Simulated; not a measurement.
# Geometry relaxation, with input and output: GeNH3Cl3

GeNH3Cl3, multiplicity 2, computed with UHF/def2-SVP.

The input holds or restrains some coordinates. It belongs to a series of runs on one base structure; here: pulled along the bonds that form and break, towards end A. Figures and captions count atoms from 1; the log counts them from 0 in places.

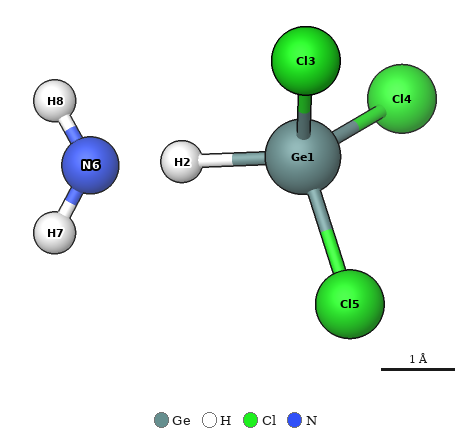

*The input geometry (ball-and-stick view, seen at a tilt; atoms are numbered from 1 in the order of the input). Sticks mark near contacts.*

The input:
```yaml
crystal:
  periodic: [false, false, false]
  atoms:
    - { symbol: Ge, position_ang: [0.0, 0.0, 0.0] }
    - { symbol: H, position_ang: [0.0, 0.0, 1.8] }
    - { symbol: Cl, position_ang: [2.0935, 0.0, -0.7393] }
    - { symbol: Cl, position_ang: [-1.0456, 1.8115, -0.7393] }
    - { symbol: Cl, position_ang: [-1.0456, -1.8115, -0.7393] }
    - { symbol: "N", position_ang: [0.0, 0.0, 3.16] }
    - { symbol: H, position_ang: [-0.496, -0.7725, 3.69] }
    - { symbol: H, position_ang: [0.496, 0.7725, 3.69] }
magnetization:
  spin_polarized: true
  initial_magnetization: 1
basis:
  gaussian: { orbitals: def2-SVP }
hamiltonian:
  xc: hf
relax:
  f_tol: 0.15
  max_steps: 25
  restrain:
    - { distance: [1, 5], at: 2.26, k: 30.0 }
    - { distance: [0, 1], at: 1.55, k: 30.0 }
output:
  orbitals: {}
```

Run on 4 threads of Arm Neoverse V1, 24 GiB of memory available, shared host.

Run as:
```bash
dft run input.yaml --threads 4 --pin off --max-ram 5120MiB --backend cpu --events-out ev --progress --plain --runs-dir out
```

Log:
```
The last accepted step is kept in [file] (removed where the run ends without a failure and the disk answers)
Engine: dft, aarch64-unknown-linux-gnu
Functional definition: HF
  exchange = exact_x
  correlation = 0
1171 factors; integrals over basis functions are off by at most 7.3e-4 eV
mean field evaluation 1: about -95489.6182 eV, gradient 2.6e1 eV
mean field evaluation 2: about -95489.6199 eV, gradient 2.6e1 eV
mean field evaluation 4: about -95493.4974 eV, gradient 2.8e0 eV
mean field evaluation 8: about -95493.6790 eV, gradient 1.8e-1 eV
mean field evaluation 16: about -95493.6800 eV, gradient 1.3e-5 eV
mean field evaluation 32: about -95494.1817 eV, gradient 8.9e-1 eV
mean field evaluation 64: about -95493.8730 eV, gradient 9.7e-1 eV
mean field evaluation 96: about -95487.5106 eV, gradient 5.1e0 eV
mean field -95494.22372119 eV, -3509.3479934440 hartree, gradient 1.9e-6 eV, S^2 0.764319; 2 other end points of the search recorded, 0 dependent functions left out
the calculation of the forces begins
reference -95494.22372119 eV, -3509.3479934440 hartree; 47, 46 occupied and 68, 69 virtual orbitals, 1171 factors
relax step   1: F+E_penalty+E_count = -95494.22372119 eV  Δ(F+E_penalty+E_count) = +0.000e0 eV  max|allowed force component| = 2.085e0 eV/Å  E_restraint = 13.08750000 eV  max|allowed force component, restraints' pulls added| = 3.636e1 eV/Å  Δτ_max = 0.0000 Å  (190 SCF iters, accepted)
  distance H 1 - N 5 = 1.3600 Å
  distance Ge 0 - H 1 = 1.8000 Å
these checks for a lower state are left out or cut short: starts, cluster_reference, orbital_swaps, neighbouring_geometries, increment
1171 factors; integrals over basis functions are off by at most 9.8e-4 eV
mean field -95494.74468785 eV, -3509.3671386159 hartree, gradient 5.0e-5 eV, S^2 0.759851; 1 other end points of the search recorded, 0 dependent functions left out
the calculation of the forces begins
reference -95494.74468785 eV, -3509.3671386159 hartree; 47, 46 occupied and 68, 69 virtual orbitals, 1171 factors
relax step   2: F+E_penalty+E_count = -95494.74468785 eV  Δ(F+E_penalty+E_count) = -5.210e-1 eV  max|allowed force component| = 1.564e0 eV/Å  E_restraint = 4.97048779 eV  max|allowed force component, restraints' pulls added| = 1.998e1 eV/Å  Δτ_max = 0.1947 Å  (66 SCF iters, accepted)
  distance H 1 - N 5 = 1.6857 Å
  distance Ge 0 - H 1 = 1.5895 Å
these checks for a lower state are left out or cut short: starts, cluster_reference, orbital_swaps, neighbouring_geometries, increment
1171 factors; integrals over basis functions are off by at most 9.1e-4 eV
mean field -95494.85747701 eV, -3509.3712835408 hartree, gradient 4.4e-5 eV, S^2 0.758355; 0 other end points of the search recorded, 0 dependent functions left out
the calculation of the forces begins
reference -95494.85747701 eV, -3509.3712835408 hartree; 47, 46 occupied and 68, 69 virtual orbitals, 1171 factors
relax step   3: F+E_penalty+E_count = -95494.85747701 eV  Δ(F+E_penalty+E_count) = -1.128e-1 eV  max|allowed force component| = 3.189e0 eV/Å  E_restraint = 1.01959189 eV  max|allowed force component, restraints' pulls added| = 4.211e0 eV/Å  Δτ_max = 0.1947 Å  (38 SCF iters, accepted)
  distance H 1 - N 5 = 2.0135 Å
  distance Ge 0 - H 1 = 1.4652 Å
these checks for a lower state are left out or cut short: starts, cluster_reference, orbital_swaps, neighbouring_geometries, increment
1171 factors; integrals over basis functions are off by at most 8.9e-4 eV
mean field evaluation 128: about -95495.2164 eV, gradient 7.4e-2 eV
mean field -95495.21972235 eV, -3509.3845958118 hartree, gradient 2.2e-5 eV, S^2 0.758727; 0 other end points of the search recorded, 0 dependent functions left out
the calculation of the forces begins
reference -95495.21972235 eV, -3509.3845958118 hartree; 47, 46 occupied and 68, 69 virtual orbitals, 1171 factors
relax step   4: F+E_penalty+E_count = -95495.21972235 eV  Δ(F+E_penalty+E_count) = -3.622e-1 eV  max|allowed force component| = 2.302e0 eV/Å  E_restraint = 0.04077516 eV  max|allowed force component, restraints' pulls added| = 1.324e0 eV/Å  Δτ_max = 0.1947 Å  (34 SCF iters, accepted)
  distance H 1 - N 5 = 2.2190 Å
  distance Ge 0 - H 1 = 1.5177 Å
these checks for a lower state are left out or cut short: starts, cluster_reference, orbital_swaps, neighbouring_geometries, increment
1171 factors; integrals over basis functions are off by at most 9.3e-4 eV
mean field -95495.67201585 eV, -3509.4012172910 hartree, gradient 3.6e-5 eV, S^2 0.757779; 0 other end points of the search recorded, 0 dependent functions left out
the calculation of the forces begins
reference -95495.67201585 eV, -3509.4012172910 hartree; 47, 46 occupied and 68, 69 virtual orbitals, 1171 factors
relax step   5: F+E_penalty+E_count = -95495.67201585 eV  Δ(F+E_penalty+E_count) = -4.523e-1 eV  max|allowed force component| = 6.768e-1 eV/Å  E_restraint = 0.00554524 eV  max|allowed force component, restraints' pulls added| = 4.942e-1 eV/Å  Δτ_max = 0.2000 Å  (45 SCF iters, accepted)
  distance H 1 - N 5 = 2.2539 Å
  distance Ge 0 - H 1 = 1.5318 Å
these checks for a lower state are left out or cut short: starts, cluster_reference, orbital_swaps, neighbouring_geometries, increment
1171 factors; integrals over basis functions are off by at most 9.3e-4 eV
mean field -95495.68000967 eV, -3509.4015110587 hartree, gradient 3.7e-5 eV, S^2 0.757804; 0 other end points of the search recorded, 0 dependent functions left out
the calculation of the forces begins
reference -95495.68000967 eV, -3509.4015110587 hartree; 47, 46 occupied and 68, 69 virtual orbitals, 1171 factors
relax step   6: F+E_penalty+E_count = -95495.68000967 eV  Δ(F+E_penalty+E_count) = -7.994e-3 eV  max|allowed force component| = 8.596e-1 eV/Å  E_restraint = 0.00459092 eV  max|allowed force component, restraints' pulls added| = 7.601e-1 eV/Å  Δτ_max = 0.0722 Å  (39 SCF iters, accepted)
  distance H 1 - N 5 = 2.2567 Å
  distance Ge 0 - H 1 = 1.5328 Å
these checks for a lower state are left out or cut short: starts, cluster_reference, orbital_swaps, neighbouring_geometries, increment
1171 factors; integrals over basis functions are off by at most 9.4e-4 eV
mean field -95495.70924379 eV, -3509.4025853929 hartree, gradient 3.6e-5 eV, S^2 0.758221; 0 other end points of the search recorded, 0 dependent functions left out
the calculation of the forces begins
reference -95495.70924379 eV, -3509.4025853929 hartree; 47, 46 occupied and 68, 69 virtual orbitals, 1171 factors
relax step   7: F+E_penalty+E_count = -95495.70924379 eV  Δ(F+E_penalty+E_count) = -2.923e-2 eV  max|allowed force component| = 6.791e-1 eV/Å  E_restraint = 0.00381975 eV  max|allowed force component, restraints' pulls added| = 1.427e-1 eV/Å  Δτ_max = 0.0979 Å  (39 SCF iters, accepted)
  distance H 1 - N 5 = 2.2670 Å
  distance Ge 0 - H 1 = 1.5356 Å
1171 factors; integrals over basis functions are off by at most 9.4e-4 eV
mean field evaluation 160: about -95495.7077 eV, gradient 2.8e-1 eV
```

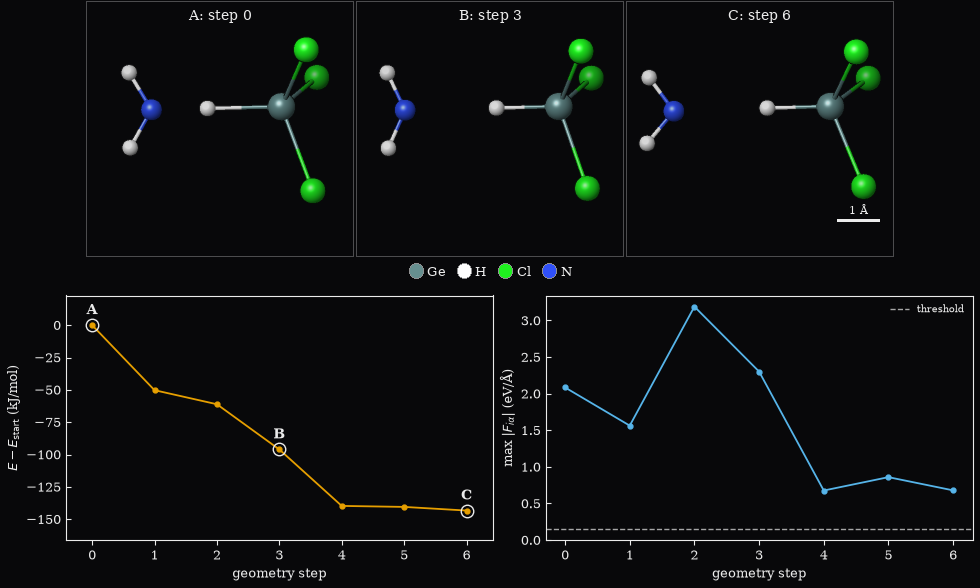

*Frames of the restrained relaxation (ball-and-stick view, seen at a tilt) above the curves, on which the letters mark them (the first geometry is step 0 here and step 1 in the log).*

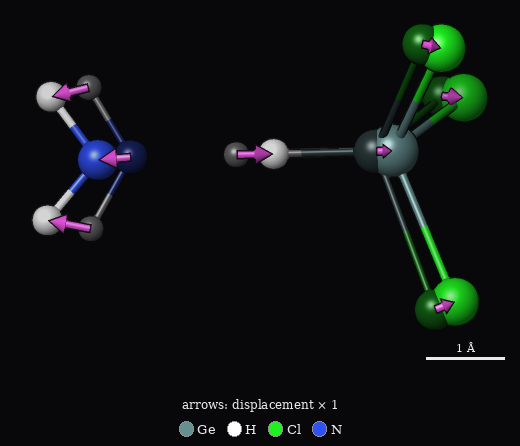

*Start (faint) and end (solid) with the displacements as pink arrows, at true length (ball-and-stick view, seen at a tilt). The two geometries are laid on each other by the best rigid fit.*

The atom that moves furthest after the best rigid fit is H7 (0.57 Å). Largest moves by element: H 0.57 Å, N 0.43 Å, Cl 0.29 Å, Ge 0.21 Å. Among the contacts that change: Ge1–H2 1.800 → 1.536 Å, Ge1–Cl3 2.220 → 2.146 Å, N6–H7 1.060 → 1.018 Å. Among the angles that change: H7–N6–H8 120.0° → 104.2°, Cl3–Ge1–Cl4 109.5° → 107.4°, H2–Ge1–Cl4 109.5° → 111.5°. The energy falls by 143.3 kJ/mol in 6 geometry steps. Largest force component: 2.1 eV/Å at the start, 0.68 eV/Å at the end. (Atoms are counted from 1 in the order of the input.)

```
mean field -95495.70924379 eV, -3509.4025853929 hartree, gradient 3.6e-5 eV, S^2 0.758221; 1 other end points of the search recorded, 0 dependent functions left out
the calculation of the forces begins
reference -95495.70924379 eV, -3509.4025853929 hartree; 47, 46 occupied and 68, 69 virtual orbitals, 1171 factors
Total energy: -95495.70924379 eV, -3509.4025853929 hartree
Atom 0 at    -0.005293     0.007060    -0.214010 Å, force    -0.010290     0.003996     0.402255 eV/Å
Atom 1 at    -0.019920     0.014579     1.321552 Å, force     0.002030    -0.001682    -0.679102 eV/Å
Atom 2 at     1.999827     0.000912    -0.979595 Å, force    -0.003733     0.000578     0.007564 eV/Å
Atom 3 at    -0.993900     1.733939    -1.018925 Å, force     0.005309    -0.010090     0.009755 eV/Å
Atom 4 at    -0.997528    -1.726699    -0.998860 Å, force     0.003217     0.007471     0.007697 eV/Å
Atom 5 at    -0.020195    -0.014984     3.588338 Å, force     0.010707    -0.009753     0.352042 eV/Å
Atom 6 at    -0.413383    -0.682931     4.247912 Å, force     0.032738     0.062185    -0.062112 eV/Å
Atom 7 at     0.452692     0.668124     4.175688 Å, force    -0.039976    -0.052705    -0.038099 eV/Å
Dipole moment:     0.019094     0.005687     1.036770 e Å
```

Trajectory as extended XYZ (Å, eV, eV/Å), 7 frames, from step=1 to step=7:
```
8
Properties=species:S:1:pos:R:3:forces:R:3 step=1 energy=-95494.22372
Ge    0.0000    0.0000    0.0000    0.0225   0.0065   1.1157
H     0.0000    0.0000    1.8000    0.0013   0.0010  -1.8646
Cl    2.0935    0.0000   -0.7393   -0.6413   0.0009  -0.2205
Cl   -1.0456    1.8115   -0.7393    0.3116  -0.5382  -0.2287
Cl   -1.0456   -1.8115   -0.7393    0.3067   0.5315  -0.2277
N     0.0000    0.0000    3.1600   -0.0002   0.0000   2.0849
H    -0.4960   -0.7725    3.6900    1.1016   1.7154  -0.3305
H     0.4960    0.7725    3.6900   -1.1022  -1.7171  -0.3286
8
Properties=species:S:1:pos:R:3:forces:R:3 step=2 energy=-95494.74469
Ge    0.0002    0.0001    0.0158    0.0159   0.0046  -0.1625
H     0.0000    0.0000    1.6053    0.0015   0.0007  -1.5636
Cl    2.0846    0.0000   -0.7424   -0.9895   0.0014   0.1073
Cl   -1.0413    1.8040   -0.7424    0.4887  -0.8433   0.1010
Cl   -1.0413   -1.8041   -0.7424    0.4845   0.8388   0.1044
N     0.0000    0.0000    3.2910   -0.0004  -0.0002  -1.1754
H    -0.4946   -0.7703    3.7186    0.4193   0.6525   1.2934
H     0.4945    0.7702    3.7186   -0.4199  -0.6545   1.2953
8
Properties=species:S:1:pos:R:3:forces:R:3 step=3 energy=-95494.85748
Ge    0.0004    0.0001   -0.0547    0.0100   0.0022  -1.0426
H     0.0001    0.0000    1.4106    0.0012   0.0005   0.6419
Cl    2.0660    0.0001   -0.7409   -0.5791   0.0013  -0.1225
Cl   -1.0320    1.7881   -0.7412    0.2858  -0.4914  -0.1270
Cl   -1.0322   -1.7882   -0.7410    0.2831   0.4893  -0.1228
N     0.0000    0.0000    3.4240   -0.0004   0.0002  -3.1893
H    -0.4956   -0.7719    3.7826   -0.1113  -0.1739   1.9803
H     0.4956    0.7718    3.7827    0.1107   0.1718   1.9821
8
Properties=species:S:1:pos:R:3:forces:R:3 step=4 energy=-95495.21972
Ge    0.0006    0.0002   -0.1784    0.0000  -0.0010   0.8031
H     0.0004    0.0002    1.3394    0.0003   0.0011  -0.3277
Cl    2.0367    0.0003   -0.8505   -0.0664   0.0000  -0.2745
Cl   -1.0173    1.7634   -0.8511    0.0330  -0.0569  -0.2747
Cl   -1.0178   -1.7636   -0.8498    0.0336   0.0579  -0.2723
N    -0.0002    0.0000    3.5584   -0.0002   0.0022  -2.3020
H    -0.4976   -0.7751    3.9767    0.5250   0.8162   1.3241
H     0.4974    0.7746    3.9773   -0.5253  -0.8195   1.3238
8
Properties=species:S:1:pos:R:3:forces:R:3 step=5 energy=-95495.67202
Ge   -0.0020    0.0025   -0.1813   -0.0565   0.0370   0.2347
H    -0.0201    0.0148    1.3504    0.0006   0.0002  -0.6122
Cl    2.0045   -0.0022   -0.9498   -0.0451  -0.0033   0.0344
Cl   -0.9951    1.7296   -0.9886    0.0497  -0.0800   0.0424
Cl   -0.9936   -1.7355   -0.9656    0.0390   0.0548   0.0386
N    -0.1329    0.0833    3.6004   -0.2653   0.1650  -0.6768
H    -0.3759   -0.7379    4.1310    0.1405  -0.0834   0.4682
H     0.5175    0.6454    4.1255    0.1372  -0.0903   0.4708
8
Properties=species:S:1:pos:R:3:forces:R:3 step=6 energy=-95495.68001
Ge    0.0010    0.0046   -0.1921   -0.0535   0.0322   0.3186
H    -0.0128    0.0119    1.3406   -0.0012   0.0005  -0.6283
Cl    2.0059    0.0029   -0.9608   -0.0214  -0.0061   0.0100
Cl   -0.9944    1.7326   -0.9917    0.0359  -0.0473   0.0234
Cl   -0.9964   -1.7288   -0.9747    0.0300   0.0249   0.0143
N    -0.1056    0.0324    3.5953   -0.0718   0.3483  -0.8596
H    -0.3903   -0.7133    4.1973   -0.0331  -0.3481   0.6735
H     0.4950    0.6577    4.1081    0.1152  -0.0044   0.4481
8
Properties=species:S:1:pos:R:3:forces:R:3 step=7 energy=-95495.70924
Ge   -0.0053    0.0071   -0.2140   -0.0103   0.0040   0.4023
H    -0.0199    0.0146    1.3216    0.0020  -0.0017  -0.6791
Cl    1.9998    0.0009   -0.9796   -0.0037   0.0006   0.0076
Cl   -0.9939    1.7339   -1.0189    0.0053  -0.0101   0.0098
Cl   -0.9975   -1.7267   -0.9989    0.0032   0.0075   0.0077
N    -0.0202   -0.0150    3.5883    0.0107  -0.0098   0.3520
H    -0.4134   -0.6829    4.2479    0.0327   0.0622  -0.0621
H     0.4527    0.6681    4.1757   -0.0400  -0.0527  -0.0381
```

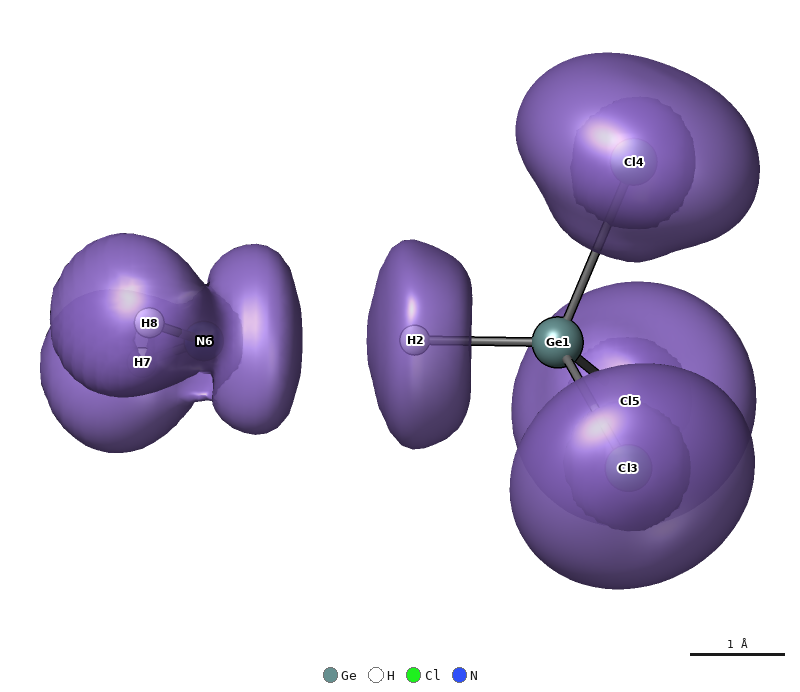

*Isosurface of the electron localisation function at 0.75 (purple), seen from the side. Only the valence region is drawn (cores and ρ < 0.01 e/Å³ removed).*

Ge–Cl (2.15 Å): the ELF peaks at about 0.85 in the valence shell of Cl, 0.9 Å from its nucleus, and is about 0.70 at the midpoint.

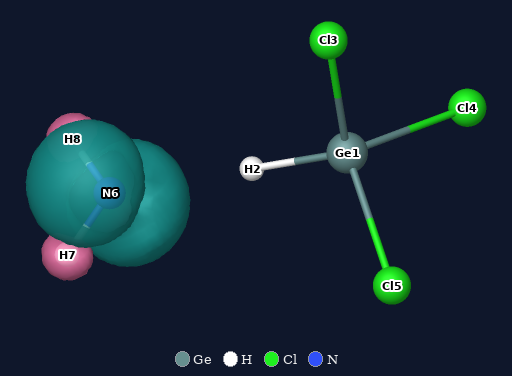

*Isosurfaces of the spin density at +0.04 (teal) and −0.04 e/Å³ (pink), seen at a tilt.*

The unpaired spin (1 electron) lies mostly on N6 (about 0.9), in electrons by Hirshfeld's partition.

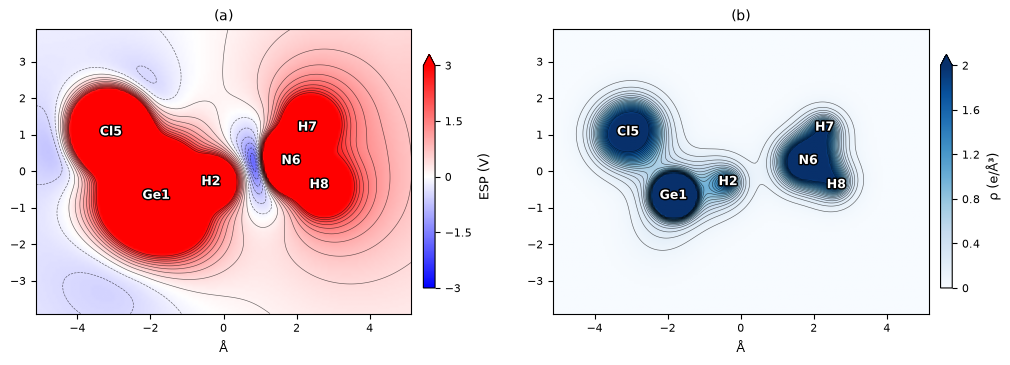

*(a) molecular electrostatic potential; (b) electron density on the plane of atoms H2, Ge1 and Cl5.*

Atoms in the plane: Ge, H, Cl and N. N6···H2 (2.27 Å): ρ is about 0.22 e/Å³ halfway, with its minimum of 0.12 e/Å³ about 1.4 Å from N (a non-bonded, intermolecular contact). Ge–Cl (2.15 Å): ρ is about 0.75 e/Å³ halfway, with its minimum of 0.67 e/Å³ about 0.9 Å from Ge. N–H (1.02 Å): ρ at the midpoint is about 2.9 e/Å³, with its minimum of 2.3 e/Å³ about 0.8 Å from N. Ge–H (1.54 Å): ρ at the midpoint is about 1.1 e/Å³, with its minimum of 0.97 e/Å³ about 0.9 Å from Ge.

Summary:

| quantity | value |
| --- | --- |
| outcome | converged under the restraints of the input |
| total energy | −95495.7092 eV |
| mean-field energy | −95495.7092 eV |
| ⟨S²⟩ | 0.758 |
| largest force (length of the vector) at the end, held atoms and coordinates included | 0.679 eV/Å |
| wall time | 24 s (CPU time 88 s) |
| peak memory | 0.43 GiB |
